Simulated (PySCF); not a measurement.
C$_{5}$H$_{9}$FOSi (SMILES CO[SiH2]/C=C\C=C\F)

| atom | x (Å) | y (Å) | z (Å) |
| --- | --- | --- | --- |
| C | 3.4193 | 0.3798 | -0.0828 |
| O | 2.5042 | -0.5566 | 0.3946 |
| Si | 0.9287 | -0.3952 | 0.7488 |
| C | -0.0735 | 0.0641 | -0.7849 |
| C | -1.4062 | 0.1083 | -0.8829 |
| C | -2.3024 | -0.1776 | 0.2078 |
| C | -3.6236 | -0.1263 | 0.0814 |
| F | -4.4454 | -0.3966 | 1.1079 |
| H | 4.3886 | -0.1126 | -0.1729 |
| H | 3.5097 | 1.2230 | 0.6067 |
| H | 3.1190 | 0.7611 | -1.0624 |
| H | 0.6884 | -1.7511 | 1.2232 |
| H | 0.7157 | 0.6428 | 1.7695 |
| H | 0.4884 | 0.2941 | -1.6842 |
| H | -1.8843 | 0.3706 | -1.8207 |
| H | -1.8641 | -0.4427 | 1.1575 |
| H | -4.1693 | 0.1270 | -0.8165 |

Geometry: GFN2-xTB.

Computed with PBE0/pcSseg-1, SCF density, gas phase, non-relativistic (PySCF).

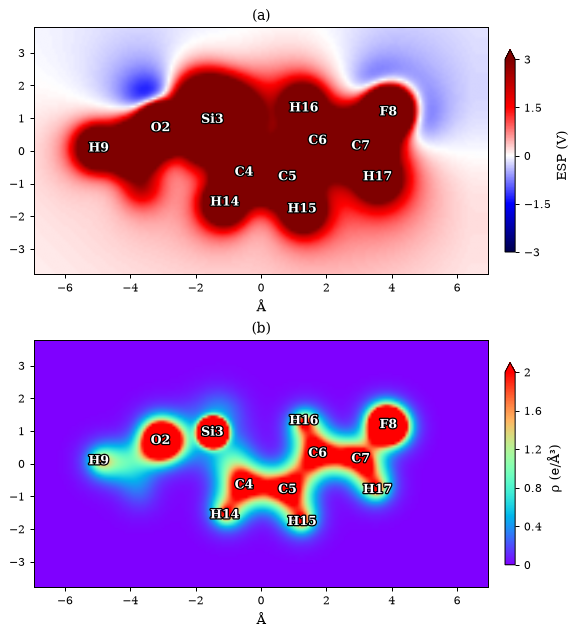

Figure 1. (a) molecular electrostatic potential; (b) electron density on the plane of atoms Si3, C4 and H14.

Read the bonding off the picture.

Answer. The section cuts through O, Si, C, F and H sites. C–C (1.33 Å): ρ at the midpoint is about 2.3 e/Å³. C–F (1.34 Å): ρ at the midpoint is about 2.3 e/Å³. Si–O (1.62 Å): the density is about 1.2 e/Å³ at the midpoint. C–Si (1.89 Å): the density is about 0.94 e/Å³ at the midpoint. C–H (1.08 Å): ρ is about 2 e/Å³ halfway. In this plane, outside the dense part of the molecule, the potential is most negative (−1.3 V) near O2.

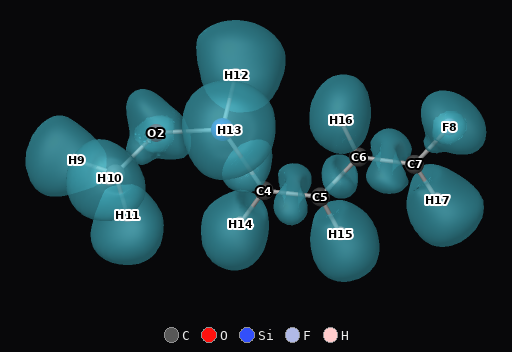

Figure 2. Isosurface of the ELF at 0.75 (cyan), seen at a tilt. Core shells and regions of very low density are left out.

Where are the electrons localised?

Answer. At this value the surface marks out three regions between bonded C–C atoms (shared pairs), one region between bonded C–Si atoms (shared pairs), nine regions around hydrogen nuclei, one region on F in which the atom's valence shell and bonds are merged and one region on O in which the atom's valence shell and bonds are merged.


C–C (1.33 Å): the ELF peaks at about 0.95 between the atoms: a short, multiple covalent bond. C–F (1.34 Å): the ELF peaks at about 0.85 between the atoms, as expected for a polar covalent bond.

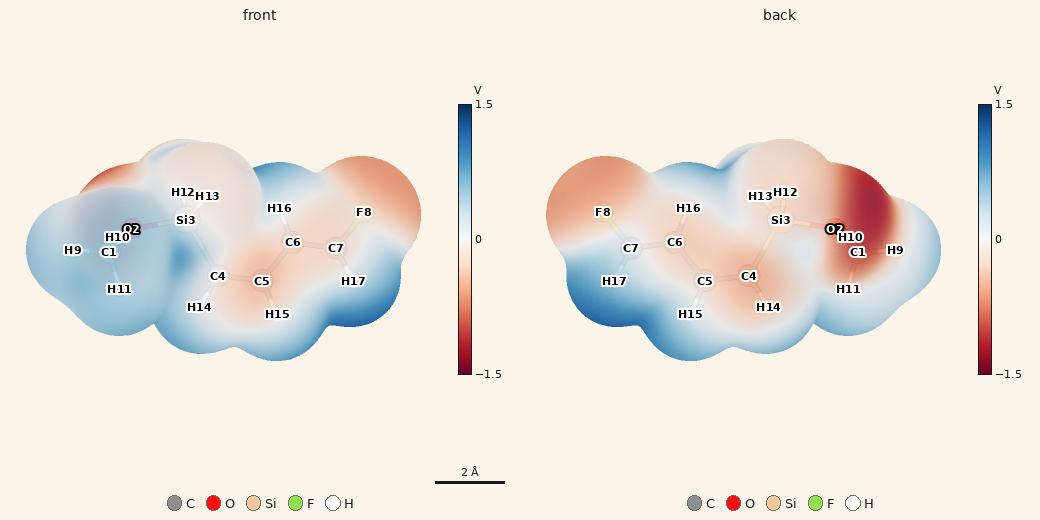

Figure 3. The molecular electrostatic potential painted on the density surface at 0.001 e/bohr³, seen from the front and from behind; the colour scale runs from red (negative) to blue (positive).

Where is the surface potential most negative and most positive?

Answer. The most negative region (about −1.2 V) lies over O2, the most positive (about +1.2 V) over H17. O2 is a likely acceptor of a hydrogen bond.

How polar is the molecule by this calculation?

Answer. Its dipole moment is 2.36 D.

The PBE0/pcSseg-1 NMR shielding run behind this (17 atoms in its input) took 67 s of wall time on one thread of Arm Neoverse N1, with a peak memory of 0.97 GiB. The host was shared with other jobs, which can slow a run.
